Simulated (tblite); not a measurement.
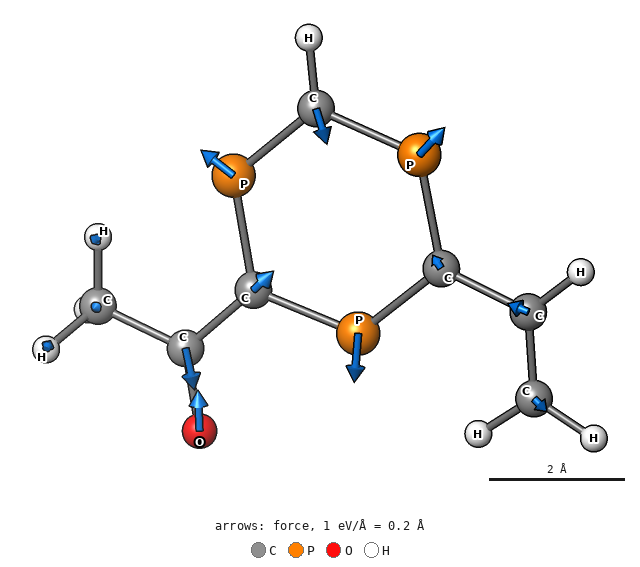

Starting geometry of C₇H₇OP₃ with the computed forces as blue arrows. Style: ball-and-stick. Shown at a tilt.

These are results of tblite 0.8.0, GFN2-xTB geometry optimisation, gas phase, not measurements. 

Q: Is this structure relaxed? If not, where do the atoms go?

A: It isn't relaxed: the largest force vector, on a P atom, is 3.86 eV/Å. The final displacements have little in common with the starting forces (cosine between the two patterns 0.26). The largest move after the best rigid fit is that of an H atom, 0.89 Å. By element the largest moves are H 0.89 Å, O 0.45 Å, P 0.28 Å, C 0.22 Å. Some distances before and after: O–P 3.051 → 2.654 Å, C–O 1.262 → 1.216 Å, C–C 1.494 → 1.458 Å, C–H 1.121 → 1.087 Å. Among the angles between lasting bonds that change: C–P–C 123.0° → 106.0°, P–C–P 117.8° → 134.7°, C–P–C 120.2° → 105.0°. Among other motions, torsion angles change about C–C by about 55°. The energy falls by 164.9 kJ/mol in 106 geometry steps. Cost: 1.2 s on 1 thread of Arm Neoverse V1 (shared host).
